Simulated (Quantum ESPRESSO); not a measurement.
# Band structure of CF

A single layer of CF with a hexagonal cell, 3.2 Å from its lowest to its highest nuclei, a = 2.607 Å in the plane. These bands were computed with PBE in Quantum ESPRESSO (a plane-wave cutoff of 1007 eV). Dots are the computed points. Zero is the top of the valence band.

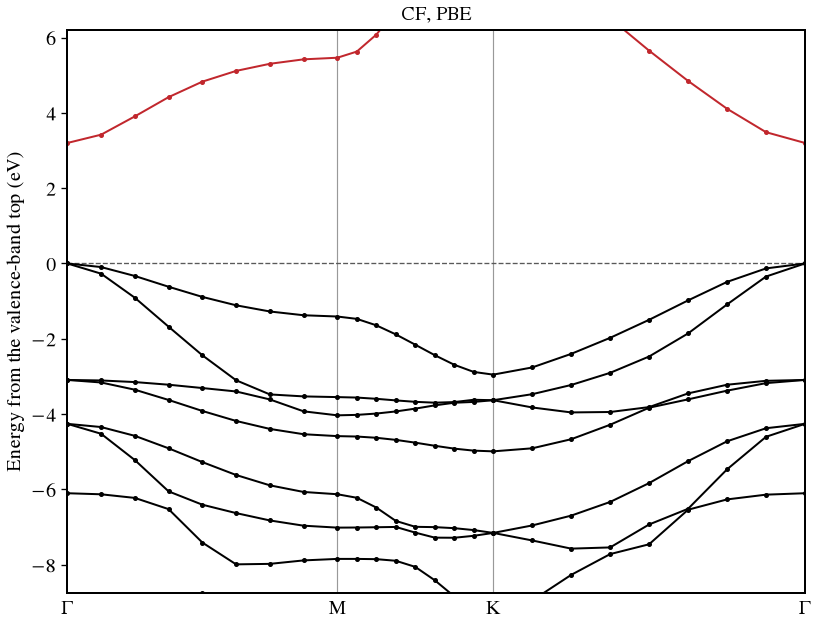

Both band edges lie at Γ on this path. The gap is 3.20 eV and direct on this path, to within 0.01 eV. Gaps from PBE tend to fall short of measured ones, often by a third or more.

Wall times in the study that this comes from, which may hold more runs than are used here (Quantum ESPRESSO's pw.x, PBE, CF, 4 atoms, cutoff 74 Ry), all on 8 MPI ranks of Arm Neoverse V2, shared host:

| run | k-mesh | wall time |
| --- | --- | --- |
| SCF | 15×15×1 | 6.7 s |
| bands at fixed density | – | 2.5 s |

Each time is that of one step. Some steps read the files of earlier runs, which need not all be listed here.

[This study's Quantum ESPRESSO runs used version 7.5.]
